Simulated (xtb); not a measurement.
## Geometry relaxation, with input and output: NiP3H9Cl (part 1 of 4)

System: NiP3H9Cl (Ni(PH3)3Cl), multiplicity 2.
Method: GFN2-xTB (xtb 6.7.1).

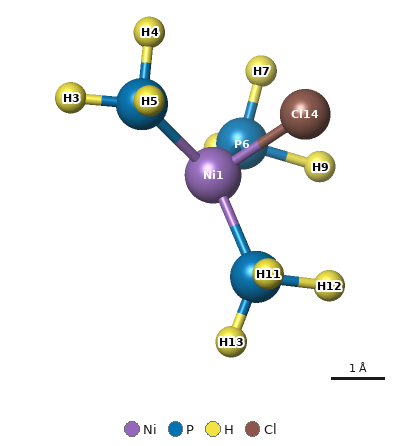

*The input geometry (ball-and-stick view, seen at a tilt; atoms are numbered from 1 in the order of the input). Sticks mark near contacts.*

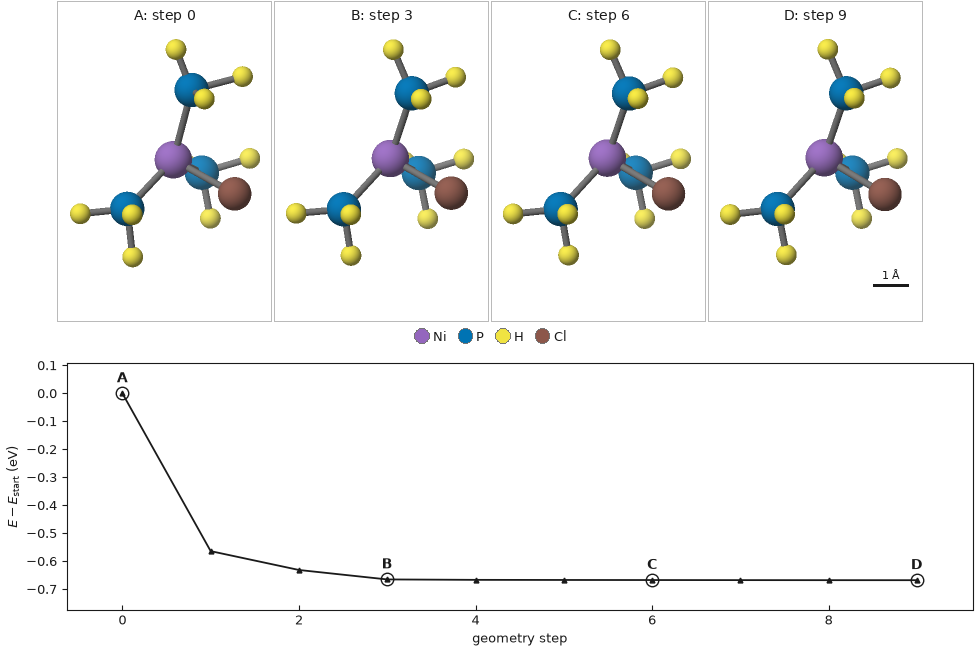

*Frames of the relaxation (ball-and-stick view, seen at a tilt) above the curves, on which the letters mark them (steps are counted from 0).*

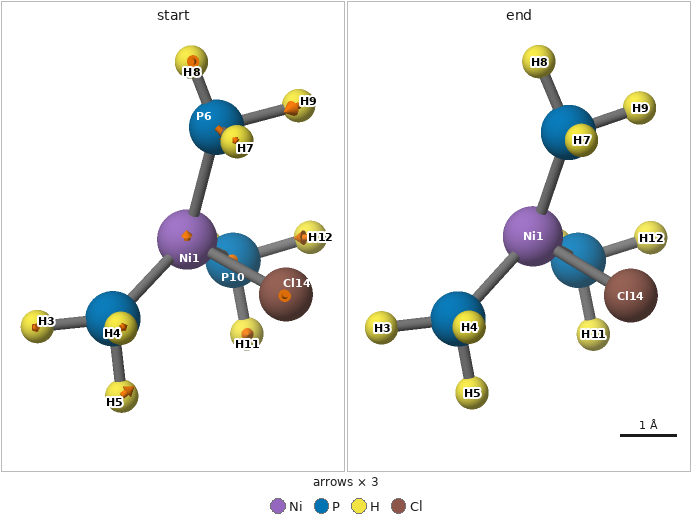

*Before (left) and after (right) the relaxation, at one scale (ball-and-stick view, seen at a tilt). The orange arrows give the displacements, magnified 3 times.*

The energy falls by 0.668 eV in 9 geometry steps. The atom that moves furthest after the best rigid fit is P6 (0.14 Å). Largest moves by element: P 0.14 Å, H 0.13 Å, Cl 0.09 Å, Ni 0.07 Å. Distances before and after: P6–H9 1.569 → 1.381 Å, Ni1–P6 2.369 → 2.254 Å, P6–H8 1.274 → 1.387 Å, P10–H12 1.454 → 1.381 Å. Among the angles that change: H12–P10–H13 104.0° → 94.6°, Ni1–P6–H8 141.2° → 133.8°, Ni1–P6–H9 108.2° → 115.6°. (Atoms are counted from 1 in the order of the input.)

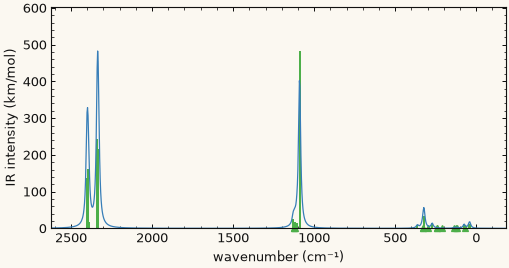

*Harmonic infrared spectrum, unscaled: sticks (degenerate modes added up, dark ones marked on the axis) with a Lorentzian envelope of 16 cm⁻¹ full width, scaled to the tallest stick.*

36 modes from 39 to 2402 cm⁻¹, none imaginary. The strongest line is at 1090 cm⁻¹ (483 km/mol).

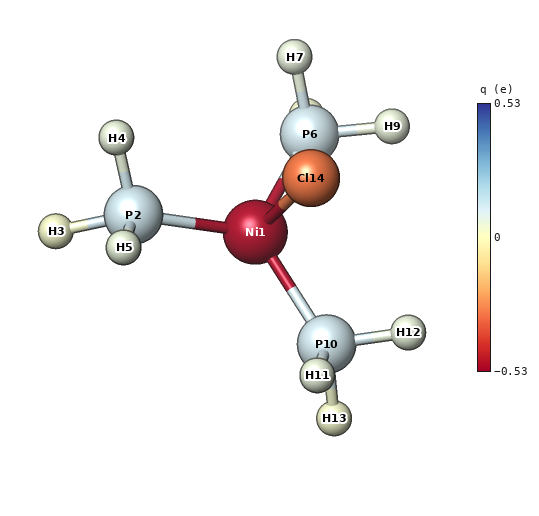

*Mulliken charges, as the colour of each atom (ball-and-stick view, seen at a tilt; atoms are numbered from 1 in the order of the input).*

By element: Ni −0.50, P +0.12 to +0.13, H +0.02 to +0.06 and Cl −0.29 e.

The input and output of the run follow.

**Input file (mol.xyz)**
```
14

Ni     0.10781000     0.25051000     0.15469000
P     -0.23386000    -0.50204000     2.21710000
H      0.11738000    -0.06077000     3.46562000
H      0.15371000    -1.79800000     2.53364000
H     -1.58480000    -0.71295000     2.63478000
P      2.12789000    -0.37580000    -0.91174000
H      2.36478000    -1.78053000    -0.74678000
H      3.35176000    -0.03358000    -1.00106000
H      1.83671000    -0.56499000    -2.44191000
P     -1.35784000     1.62312000    -0.93833000
H     -2.67284000     1.38636000    -0.62532000
H     -1.48139000     1.22866000    -2.33237000
H     -1.49787000     2.94609000    -0.96568000
Cl    -0.89534000    -1.58082000    -0.66535000
```

Launch command:
```bash
xtb mol.xyz --ohess normal -u 1 > mol.out 2> xtb.err
```

**The program's output**
```
* xtb version 6.7.1
   ID    Z sym.   atoms
    1   28 Ni     1
    2   15 P      2, 6, 10
    3    1 H      3-5, 7-9, 11-13
    4   17 Cl     14

           -------------------------------------------------
          |                Calculation Setup                |
           -------------------------------------------------

          program call               : xtb mol.xyz --ohess normal -u 1
          coordinate file            : mol.xyz
          omp threads                :                     1

           -------------------------------------------------
          |                 G F N 2 - x T B                 |
           -------------------------------------------------

      * Hamiltonian:
        H0-scaling (s, p, d)           1.850000    2.230000    2.230000
        zeta-weighting                 0.500000
      * Dispersion:
        s8                             2.700000
        a1                             0.520000
        a2                             5.000000
        s9                             5.000000
      * Repulsion:
        kExp                           1.500000    1.000000
        rExp                           1.000000
      * Coulomb:
        alpha                          2.000000
        third order                    shell-resolved
        anisotropic                    true
        a3                             3.000000
        a5                             4.000000
        cn-shift                       1.200000
        cn-exp                         4.000000
        max-rad                        5.000000

          ...................................................
          :                      SETUP                      :
          :.................................................:
          :  # basis functions                  59          :
          :  # atomic orbitals                  54          :
          :  # shells                           24          :
          :  # electrons                        41          :
          :  max. iterations                   250          :
          :  Hamiltonian                  GFN2-xTB          :
          :  restarted?                      false          :
          :  GBSA solvation                  false          :
          :  PC potential                    false          :
          :  electronic temp.          300.0000000     K    :
          :  accuracy                    1.0000000          :
          :  -> integral cutoff          0.2500000E+02      :
          :  -> integral neglect         0.1000000E-07      :
          :  -> SCF convergence          0.1000000E-05 Eh   :
          :  -> wf. convergence          0.1000000E-03 e    :
          :  Broyden damping             0.4000000          :
          :  net charge                          0          :
          :  unpaired electrons                  1          :
          ...................................................

 iter      E             dE          RMSdq      gap      omega  full diag
   1    -21.4973519 -0.214974E+02  0.728E+00    4.82       0.0  T
   2    -21.6130660 -0.115714E+00  0.409E+00    3.65       1.0  T
   3    -21.6186270 -0.556101E-02  0.222E+00    3.38       1.0  T
   4    -21.6198594 -0.123241E-02  0.546E-01    2.94       1.0  T
   5    -21.6203580 -0.498514E-03  0.295E-01    2.99       1.0  T
   6    -21.6205046 -0.146633E-03  0.181E-01    3.00       1.0  T
   7    -21.6205814 -0.767851E-04  0.133E-01    3.01       1.0  T
   8    -21.6206575 -0.761782E-04  0.652E-02    3.00       1.0  T
   9    -21.6206660 -0.848915E-05  0.251E-02    3.00       1.1  T
  10    -21.6206672 -0.113579E-05  0.740E-03    3.00       3.6  T
  11    -21.6206673 -0.159575E-06  0.410E-03    3.00       6.5  T
  12    -21.6206674 -0.397929E-07  0.191E-03    3.00      14.0  T
  13    -21.6206674 -0.930292E-08  0.941E-04    3.00      28.4  T
  14    -21.6206674 -0.314166E-09  0.659E-04    3.00      40.6  T

   *** convergence criteria satisfied after 14 iterations ***

         #    Occupation            Energy/Eh            Energy/eV
      -------------------------------------------------------------
         1        2.0000           -1.0085306             -27.4435
       ...           ...                  ...                  ...
        15        2.0000           -0.3791582             -10.3174
        16        2.0000           -0.3789947             -10.3130
        17        2.0000           -0.3687603             -10.0345
        18        2.0000           -0.3675393             -10.0013
        19        1.9998           -0.3575626              -9.7298
        20        1.9994           -0.3565710              -9.7028
        21        1.0008           -0.3426694              -9.3245 (HOMO)
        22                         -0.2324220              -6.3245 (LUMO)
        23                         -0.2145748              -5.8389
        24                         -0.2054089              -5.5895
        25                         -0.1848442              -5.0299
        26                         -0.1766286              -4.8063
       ...                                ...                  ...
        54                          2.5458479              69.2760
      -------------------------------------------------------------
                  HL-Gap            0.1102474 Eh            3.0000 eV
             Fermi-level           -0.3185112 Eh           -8.6671 eV

 SCC (total)                   0 d,  0 h,  0 min,  0.016 sec
 SCC setup                      ...        0 min,  0.000 sec (  0.614%)
 Dispersion                     ...        0 min,  0.000 sec (  0.302%)
 classical contributions        ...        0 min,  0.000 sec (  0.125%)
 integral evaluation            ...        0 min,  0.002 sec ( 15.489%)
 iterations                     ...        0 min,  0.008 sec ( 51.753%)
 molecular gradient             ...        0 min,  0.005 sec ( 30.483%)
 printout                       ...        0 min,  0.000 sec (  1.168%)

         :::::::::::::::::::::::::::::::::::::::::::::::::::::
         ::                     SUMMARY                     ::
         :::::::::::::::::::::::::::::::::::::::::::::::::::::
         :: total energy             -21.520682853534 Eh    ::
         :: gradient norm              0.138154614345 Eh/a0 ::
         :: HOMO-LUMO gap              2.999984956289 eV    ::
         ::.................................................::
         :: SCC energy               -21.620599576072 Eh    ::
         :: -> isotropic ES            0.044377888450 Eh    ::
         :: -> anisotropic ES          0.000176979344 Eh    ::
         :: -> anisotropic XC         -0.001024750221 Eh    ::
         :: -> dispersion             -0.013674269476 Eh    ::
         :: repulsion energy           0.099916722538 Eh    ::
         :: add. restraining           0.000000000000 Eh    ::
         :: total charge               0.000000000001 e     ::
         :::::::::::::::::::::::::::::::::::::::::::::::::::::

      -----------------------------------------------------------
     |                   =====================                   |
     |                        A N C O P T                        |
     |                   =====================                   |
     |               Approximate Normal Coordinate               |
     |                Rational Function Optimizer                |
      -----------------------------------------------------------
      -----------------------------------------------------------
     |                   =====================                   |
     |                        A N C O P T                        |
     |                   =====================                   |
     |               Approximate Normal Coordinate               |
     |                Rational Function Optimizer                |
      -----------------------------------------------------------

          ...................................................
          :                      SETUP                      :
          :.................................................:
          :   optimization level            normal          :
          :   max. optcycles                   200          :
          :   ANC micro-cycles                  20          :
          :   degrees of freedom                36          :
          :.................................................:
          :   RF solver                   davidson          :
          :   write xtbopt.log                true          :
          :   linear?                        false          :
          :   energy convergence         0.5000000E-05 Eh   :
          :   grad. convergence          0.1000000E-02 Eh/α :
          :   maxmium RF displ.          1.0000000          :
          :   Hlow (freq-cutoff)         0.1000000E-01      :
          :   Hmax (freq-cutoff)         5.0000000          :
          :   S6 in model hess.         20.0000000          :
          ...................................................

generating ANC from exact Hessian ...
Using Lindh-Hessian (1995)
 Shifting diagonal of input Hessian by    1.2943653164280080E-002
 Lowest  eigenvalues of input Hessian
    0.010000    0.011110    0.011610    0.012347    0.012358    0.012360
    0.000000    0.012786    0.000000    0.000000    0.000000    0.000000
    0.000000    0.012989    0.014506    0.016279    0.016585    0.017856
 Highest eigenvalues
    0.600034    0.696314    0.742208    0.765043    0.884833    1.058344

........................................................................
.............................. CYCLE    1 ..............................
........................................................................

 iter      E             dE          RMSdq      gap      omega  full diag
   1    -21.6206674 -0.216207E+02  0.228E-04    3.00       0.0  T
   2    -21.6206674 -0.133689E-10  0.172E-04    3.00     155.2  T
   3    -21.6206674 -0.157883E-10  0.703E-05    3.00     380.3  T
     SCC iter.                  ...        0 min,  0.002 sec
     gradient                   ...        0 min,  0.005 sec
 * total energy  :   -21.5206829 Eh     change       -0.6559659E-09 Eh
   gradient norm :     0.1381557 Eh/α   predicted     0.0000000E+00 (-100.00%)
   displ. norm   :     0.3446341 α      lambda       -0.3070390E-01
   maximum displ.:     0.1970835 α      in ANC's #21, #28, #24, ...

........................................................................
.............................. CYCLE    2 ..............................
........................................................................

 iter      E             dE          RMSdq      gap      omega  full diag
   1    -21.6362401 -0.216362E+02  0.828E-01    3.49       0.0  T
   2    -21.6366364 -0.396271E-03  0.486E-01    3.50       1.0  T
   3    -21.6366705 -0.341924E-04  0.185E-01    3.52       1.0  T
   4    -21.6366798 -0.928907E-05  0.743E-02    3.51       1.0  T
   5    -21.6366839 -0.406613E-05  0.522E-02    3.51       1.0  T
   6    -21.6366863 -0.240014E-05  0.178E-02    3.51       1.5  T
   7    -21.6366868 -0.542214E-06  0.770E-03    3.51       3.5  T
   8    -21.6366870 -0.111022E-06  0.377E-03    3.51       7.1  T
   9    -21.6366870 -0.302406E-07  0.175E-03    3.51      15.2  T
  10    -21.6366870 -0.590367E-08  0.965E-04    3.51      27.7  T
  11    -21.6366870 -0.239735E-08  0.502E-04    3.51      53.2  T
     SCC iter.                  ...        0 min,  0.007 sec
     gradient                   ...        0 min,  0.005 sec
 * total energy  :   -21.5414088 Eh     change       -0.2072597E-01 Eh
   gradient norm :     0.0502078 Eh/α   predicted    -0.1717534E-01 ( -17.13%)
   displ. norm   :     0.3004507 α      lambda       -0.9297041E-02
   maximum displ.:     0.1842815 α      in ANC's #16, #28, #22, ...

........................................................................
.............................. CYCLE    3 ..............................
........................................................................

 iter      E             dE          RMSdq      gap      omega  full diag
   1    -21.6482110 -0.216482E+02  0.523E-01    3.70       0.0  T
   2    -21.6483680 -0.156945E-03  0.330E-01    3.70       1.0  T
   3    -21.6483867 -0.186941E-04  0.116E-01    3.69       1.0  T
   4    -21.6483898 -0.311214E-05  0.428E-02    3.69       1.0  T
   5    -21.6483911 -0.133453E-05  0.324E-02    3.69       1.0  T
   6    -21.6483919 -0.835813E-06  0.157E-02    3.69       1.7  T
   7    -21.6483922 -0.299849E-06  0.707E-03    3.69       3.8  T
   8    -21.6483923 -0.351969E-07  0.278E-03    3.69       9.6  T
   9    -21.6483923 -0.617559E-08  0.792E-04    3.69      33.7  T
  10    -21.6483923 -0.838440E-09  0.519E-04    3.69      51.5  T
     SCC iter.                  ...        0 min,  0.006 sec
     gradient                   ...        0 min,  0.005 sec
 * total energy  :   -21.5438853 Eh     change       -0.2476494E-02 Eh
   gradient norm :     0.0301181 Eh/α   predicted    -0.5068150E-02 ( 104.65%)
   displ. norm   :     0.1643067 α      lambda       -0.2810110E-02
   maximum displ.:     0.1022085 α      in ANC's #16, #15, #28, ...

........................................................................
.............................. CYCLE    4 ..............................
........................................................................
```

Run time: the xtb run behind this (14 atoms in its input) needed 1.5 s of wall time on one thread of Intel Xeon at 2.7 GHz. The host was shared, so the time is rough.
